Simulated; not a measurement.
**Geometry relaxation of CH6BFO (part 2 of 2)**

The same run, continued: CH6BFO; RKS PBE0/def2-mTZVP. It belongs to a series of runs on one base structure; here: end point A relaxed.

Geometry of the input (Å):
```
B  -0.0691  -0.2919  -0.1321
H  0.0146  -0.4551  1.0552
O  1.0486  -0.4484  -0.8822
H  1.8431  -0.6172  -0.3657
C  -1.4469  -0.0620  -0.8229
H  -2.0924  -0.9361  -0.6724
H  -1.9821  0.7850  -0.3841
H  -1.3562  0.1085  -1.8978
F  0.2572  2.0159  0.8489
H  0.1337  1.3516  1.4829
```

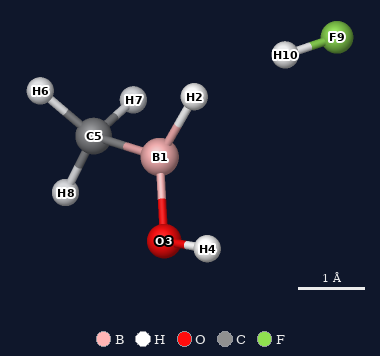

**Figure 1.** The geometry at step 14 of the log (ball-and-stick view, seen at a tilt; atoms are numbered from 1 in the order of the input).

## Trajectory as extended XYZ, continued
```
10
Properties=species:S:1:pos:R:3:forces:R:3 step=5 energy=-6571.60972
B    -0.0817   -0.3431   -0.1771   -0.0063  -0.0620  -0.0710
H     0.0207   -0.4132    1.0342    0.0124   0.0609  -0.0035
O     1.0324   -0.5228   -0.9236   -0.0087   0.0007   0.0535
H     1.8317   -0.6584   -0.4033   -0.0051  -0.0070  -0.0197
C    -1.4602   -0.1100   -0.8611    0.0095   0.0156   0.0107
H    -2.1203   -0.9688   -0.6871    0.0042   0.0052   0.0050
H    -1.9755    0.7527   -0.4263   -0.0016  -0.0034  -0.0107
H    -1.3780    0.0425   -1.9392   -0.0051  -0.0183   0.0077
F     0.3204    2.2631    1.1242   -0.1172  -0.5927   0.3367
H     0.1609    1.4084    1.4890    0.1179   0.6008  -0.3086
10
Properties=species:S:1:pos:R:3:forces:R:3 step=7 energy=-6571.58893 accepted=F
B    -0.0681   -0.2480   -0.2172    0.0129  -1.1748  -0.3775
H     0.0447   -0.2338    1.0026    0.1118   0.3231  -0.1709
O     1.0096   -0.6362   -0.9606   -0.0059   0.5763   0.6132
H     1.8317   -0.6614   -0.4454   -0.2567  -0.1203  -0.2115
C    -1.4683   -0.1324   -0.8961    0.0393   0.3274   0.0404
H    -2.1319   -0.9590   -0.5937    0.2024   0.1344  -0.0037
H    -1.9639    0.7868   -0.5577   -0.0866  -0.0766  -0.0963
H    -1.4111   -0.1163   -1.9909   -0.0176  -0.0299   0.1706
F     0.3126    2.2903    1.4369   -0.0128  -0.1853   0.0382
H     0.1952    1.3603    1.4520    0.0132   0.2257  -0.0025
10
Properties=species:S:1:pos:R:3:forces:R:3 step=8 energy=-6571.63698
B    -0.0700   -0.3343   -0.2029    0.0393  -0.0457  -0.0675
H     0.0615   -0.3020    1.0095    0.0066   0.0499  -0.0270
O     1.0276   -0.5930   -0.9505   -0.0474   0.0265   0.0703
H     1.8349   -0.6987   -0.4353   -0.0071  -0.0199  -0.0168
C    -1.4568   -0.1169   -0.8713   -0.0180   0.0052  -0.0126
H    -2.1302   -0.9509   -0.6340    0.0259   0.0208   0.0076
H    -1.9489    0.7790   -0.4774    0.0050  -0.0147  -0.0189
H    -1.3952   -0.0315   -1.9586   -0.0063  -0.0188   0.0246
F     0.2751    2.3135    1.3476   -0.0441  -0.3094   0.0500
H     0.1526    1.3851    1.4026    0.0463   0.3061  -0.0097
10
Properties=species:S:1:pos:R:3:forces:R:3 step=9 energy=-6571.64436
B    -0.0681   -0.3203   -0.2217    0.0496  -0.0359  -0.0635
H     0.0743   -0.2312    0.9878    0.0064  -0.0002  -0.0592
O     1.0211   -0.6209   -0.9667   -0.0563   0.0355   0.1067
H     1.8316   -0.7109   -0.4532   -0.0094  -0.0159  -0.0236
C    -1.4601   -0.1268   -0.8866   -0.0327   0.0101  -0.0149
H    -2.1343   -0.9468   -0.6032    0.0397   0.0464  -0.0047
H    -1.9438    0.7892   -0.5281    0.0093  -0.0375  -0.0282
H    -1.4094   -0.0920   -1.9784   -0.0076  -0.0201   0.0633
F     0.2745    2.3204    1.4443   -0.0271  -0.2265   0.0323
H     0.1648    1.3897    1.4356    0.0282   0.2441  -0.0082
10
Properties=species:S:1:pos:R:3:forces:R:3 step=10 energy=-6571.64272 accepted=F
B    -0.0666   -0.3233   -0.2401    0.0044  -0.0478   0.0089
H     0.0830   -0.2156    0.9669    0.0063   0.0667  -0.0564
O     1.0169   -0.6420   -0.9826   -0.0225   0.0172   0.0307
H     1.8277   -0.7359   -0.4710    0.0088  -0.0063  -0.0073
C    -1.4622   -0.1386   -0.8990   -0.0221   0.0117  -0.0455
H    -2.1375   -0.9459   -0.5835    0.0349   0.0497  -0.0009
H    -1.9385    0.7906   -0.5653    0.0020  -0.0401  -0.0260
H    -1.4215   -0.1399   -1.9918   -0.0106  -0.0093   0.0665
F     0.2829    2.3614    1.5874   -0.0951  -0.7414  -0.1550
H     0.1664    1.4394    1.4088    0.0939   0.6996   0.1850
10
Properties=species:S:1:pos:R:3:forces:R:3 step=11 energy=-6571.64900
B    -0.0694   -0.3159   -0.2353    0.0243  -0.0068  -0.0135
H     0.0775   -0.2051    0.9704    0.0018   0.0022  -0.0315
O     1.0171   -0.6299   -0.9757   -0.0104   0.0160   0.0459
H     1.8288   -0.7145   -0.4633   -0.0096  -0.0114  -0.0169
C    -1.4634   -0.1348   -0.8979   -0.0151   0.0042  -0.0103
H    -2.1375   -0.9413   -0.5817    0.0104   0.0211  -0.0008
H    -1.9424    0.7939   -0.5688    0.0084  -0.0189  -0.0125
H    -1.4193   -0.1382   -1.9892   -0.0089  -0.0155   0.0222
F     0.2855    2.3312    1.5173   -0.0134  -0.1188   0.0184
H     0.1735    1.4050    1.4540    0.0126   0.1279  -0.0010
10
Properties=species:S:1:pos:R:3:forces:R:3 step=12 energy=-6571.65159
B    -0.0633   -0.3121   -0.2467    0.0116  -0.0266  -0.0271
H     0.0934   -0.1804    0.9546    0.0062   0.0073  -0.0184
O     1.0144   -0.6509   -0.9891   -0.0092   0.0236   0.0397
H     1.8295   -0.7334   -0.4822   -0.0047  -0.0098  -0.0097
C    -1.4613   -0.1368   -0.9028   -0.0095   0.0045   0.0005
H    -2.1384   -0.9291   -0.5586    0.0092   0.0184  -0.0015
H    -1.9309    0.8035   -0.5952    0.0043  -0.0089  -0.0079
H    -1.4270   -0.1703   -1.9936   -0.0068  -0.0143   0.0120
F     0.2669    2.3414    1.5739   -0.0079  -0.0814   0.0125
H     0.1672    1.4184    1.4695    0.0067   0.0874  -0.0002
10
Properties=species:S:1:pos:R:3:forces:R:3 step=13 energy=-6571.65344
B    -0.0579   -0.3063   -0.2708   -0.1220   0.1189   0.0337
H     0.1124   -0.1364    0.9170   -0.0097  -0.0040   0.1324
O     1.0138   -0.6573   -1.0057    0.1267  -0.1189  -0.1650
H     1.8274   -0.7543   -0.5002    0.0200   0.0330   0.0116
C    -1.4620   -0.1437   -0.9157    0.0490  -0.0234  -0.0248
H    -2.1424   -0.8976   -0.5075   -0.0645  -0.0508   0.0335
H    -1.9134    0.8203   -0.6641    0.0051   0.0392   0.0058
H    -1.4493   -0.2537   -2.0007   -0.0026   0.0049  -0.0352
F     0.2565    2.3424    1.6859    0.0119   0.1120   0.0356
H     0.1654    1.4369    1.4917   -0.0138  -0.1109  -0.0276
10
Properties=species:S:1:pos:R:3:forces:R:3 step=14 energy=-6571.53125 accepted=F
B    -0.0400   -0.2513   -0.2713   -0.1978  -1.6595  -0.5107
H     0.0760   -0.1221    0.9561    0.1862   0.2838  -0.5735
O     1.0163   -0.7093   -1.0218   -0.5319   0.8109   0.6902
H     1.8543   -0.6873   -0.5481    0.0931  -0.1068   0.0258
C    -1.4654   -0.1971   -0.9390    0.1437   0.6476   0.4500
H    -2.2245   -0.8628   -0.4950    0.4089   0.0845   0.0520
H    -1.8238    0.8185   -0.7087   -0.2752  -0.0336  -0.1974
H    -1.4885   -0.3269   -2.0225    0.1719  -0.0305   0.0507
F     0.2712    2.3438    1.7559    0.0025  -0.0293  -0.0137
H     0.1747    1.4448    1.5242   -0.0014   0.0329   0.0267
10
Properties=species:S:1:pos:R:3:forces:R:3 step=15 energy=-6571.65496
B    -0.0560   -0.3070   -0.2754   -0.0550   0.0350  -0.0273
H     0.1151   -0.1168    0.9137    0.0026  -0.0045   0.0198
O     1.0127   -0.6761   -1.0126    0.0229  -0.0185  -0.0350
H     1.8338   -0.7420   -0.5138    0.0076  -0.0004   0.0122
C    -1.4620   -0.1519   -0.9214   -0.1528  -0.0279   0.0051
H    -2.1593   -0.8897   -0.4905    0.1192   0.1381  -0.0718
H    -1.8976    0.8306   -0.6872    0.0534  -0.1348  -0.0449
H    -1.4559   -0.2834   -2.0088    0.0017   0.0145   0.1321
F     0.2604    2.3412    1.7347   -0.0088  -0.0574  -0.0144
H     0.1593    1.4455    1.4910    0.0093   0.0559   0.0242
10
Properties=species:S:1:pos:R:3:forces:R:3 step=16 energy=-6571.65687
B    -0.0534   -0.2969   -0.2904   -0.0601  -0.0183  -0.0056
H     0.1235   -0.0861    0.8944    0.0095   0.0065   0.0122
O     1.0097   -0.6896   -1.0236    0.0144  -0.0003  -0.0456
H     1.8331   -0.7478   -0.5280    0.0155   0.0002   0.0190
C    -1.4638   -0.1570   -0.9303   -0.0198  -0.0045   0.0012
H    -2.1608   -0.8658   -0.4637    0.0287   0.0339  -0.0132
H    -1.8865    0.8355   -0.7342    0.0084  -0.0310  -0.0210
H    -1.4692   -0.3337   -2.0089    0.0080   0.0121   0.0526
F     0.2458    2.3430    1.7889   -0.0059  -0.1303  -0.0321
H     0.1722    1.4487    1.5258    0.0014   0.1316   0.0324
10
Properties=species:S:1:pos:R:3:forces:R:3 step=17 energy=-6571.65230 accepted=F
B    -0.0490   -0.2934   -0.3017   -0.0257  -0.0358   0.0048
H     0.1363   -0.0647    0.8790   -0.0005   0.0247  -0.0033
O     1.0095   -0.6995   -1.0351   -0.0201   0.0009  -0.0359
H     1.8350   -0.7545   -0.5428    0.0228   0.0099   0.0262
C    -1.4632   -0.1625   -0.9341    0.0976  -0.0002  -0.0216
H    -2.1600   -0.8447   -0.4385   -0.0574  -0.0498   0.0442
H    -1.8731    0.8381   -0.7703   -0.0350   0.0614  -0.0084
H    -1.4787   -0.3759   -2.0039    0.0043   0.0055  -0.0134
F     0.2764    2.3332    1.8675   -0.1237  -0.5454  -0.2437
H     0.1175    1.4744    1.5099    0.1377   0.5288   0.2511
10
Properties=species:S:1:pos:R:3:forces:R:3 step=19 energy=-6571.65802
B    -0.0522   -0.3000   -0.2966    0.0044   0.0005   0.0022
H     0.1304   -0.0874    0.8875    0.0027   0.0021   0.0003
O     1.0118   -0.6828   -1.0358    0.0009  -0.0004   0.0013
H     1.8363   -0.7351   -0.5402   -0.0010   0.0006  -0.0025
C    -1.4636   -0.1617   -0.9312   -0.0042   0.0000  -0.0027
H    -2.1743   -0.8292   -0.4303   -0.0029   0.0013   0.0042
H    -1.8606    0.8486   -0.7806   -0.0005   0.0012  -0.0019
H    -1.4781   -0.3827   -1.9999    0.0024  -0.0018  -0.0023
F     0.2418    2.3313    1.8241    0.0003  -0.0013   0.0001
H     0.1590    1.4492    1.5329   -0.0022  -0.0021   0.0012
10
Properties=species:S:1:pos:R:3:forces:R:3 step=20 energy=-6571.65763 accepted=F
B    -0.0491   -0.2947   -0.3051    0.0220  -0.0142  -0.0126
H     0.1402   -0.0633    0.8746   -0.0031  -0.0054  -0.0107
O     1.0115   -0.6874   -1.0447   -0.0195   0.0058   0.0178
H     1.8390   -0.7306   -0.5534    0.0024   0.0035   0.0010
C    -1.4637   -0.1665   -0.9350   -0.0052   0.0110  -0.0156
H    -2.1806   -0.8012   -0.4013    0.0003   0.0074  -0.0047
H    -1.8429    0.8565   -0.8232   -0.0036  -0.0195  -0.0099
H    -1.4884   -0.4299   -1.9949    0.0004   0.0098   0.0320
F     0.2515    2.3183    1.8695   -0.0343  -0.1636  -0.0636
H     0.1330    1.4492    1.5433    0.0407   0.1653   0.0663
10
Properties=species:S:1:pos:R:3:forces:R:3 step=21 energy=-6571.65818
B    -0.0513   -0.2983   -0.2996    0.0116  -0.0018  -0.0086
H     0.1339   -0.0788    0.8827    0.0016  -0.0027  -0.0001
O     1.0117   -0.6830   -1.0394   -0.0062   0.0019   0.0080
H     1.8376   -0.7305   -0.5458   -0.0001   0.0001  -0.0018
C    -1.4639   -0.1637   -0.9326   -0.0079   0.0055  -0.0014
H    -2.1793   -0.8140   -0.4161    0.0007   0.0042   0.0000
H    -1.8510    0.8535   -0.8017    0.0004  -0.0076  -0.0032
H    -1.4828   -0.4053   -1.9970    0.0017  -0.0001   0.0055
F     0.2384    2.3248    1.8407   -0.0023  -0.0263  -0.0084
H     0.1571    1.4456    1.5386    0.0006   0.0269   0.0100
10
Properties=species:S:1:pos:R:3:forces:R:3 step=22 energy=-6571.65820
B    -0.0492   -0.2962   -0.3055    0.0247  -0.0278   0.0039
H     0.1400   -0.0749    0.8761    0.0010   0.0080  -0.0082
O     1.0121   -0.6835   -1.0473   -0.0056   0.0151   0.0227
H     1.8395   -0.7258   -0.5553   -0.0088  -0.0028  -0.0107
C    -1.4637   -0.1660   -0.9343   -0.0418   0.0160  -0.0075
H    -2.1859   -0.7906   -0.3939    0.0278   0.0269  -0.0249
H    -1.8365    0.8614   -0.8332    0.0092  -0.0413  -0.0056
H    -1.4896   -0.4382   -1.9919   -0.0049   0.0072   0.0308
F     0.2309    2.3193    1.8649   -0.0012  -0.0111  -0.0040
H     0.1528    1.4447    1.5502   -0.0004   0.0098   0.0036
10
Properties=species:S:1:pos:R:3:forces:R:3 step=23 energy=-6571.65829
B    -0.0491   -0.2970   -0.3040    0.0143  -0.0084  -0.0063
H     0.1403   -0.0733    0.8769    0.0000  -0.0011  -0.0030
O     1.0120   -0.6842   -1.0456   -0.0064   0.0046   0.0141
H     1.8393   -0.7285   -0.5539   -0.0022  -0.0002  -0.0050
C    -1.4633   -0.1651   -0.9335   -0.0142   0.0052  -0.0013
H    -2.1837   -0.7953   -0.3990    0.0078   0.0086  -0.0069
H    -1.8393    0.8593   -0.8252    0.0019  -0.0122  -0.0032
H    -1.4885   -0.4301   -1.9924   -0.0005   0.0024   0.0111
F     0.2321    2.3199    1.8592   -0.0031  -0.0180  -0.0058
H     0.1507    1.4444    1.5472    0.0023   0.0191   0.0064
```

A run of the PBE0/def2-mTZVP relaxation behind this (10 atoms in its input) took 2 min (wall time) on 2 threads of Intel Xeon Platinum 8259CL (Skylake/Cascade Lake), with a peak memory of 0.2 GiB. Command: `dft run input.yaml --threads 2 --pin off --max-ram 3072MiB --backend cpu --events-out ev --progress --plain --runs-dir out`. The host was shared with other jobs. The program was a development build.
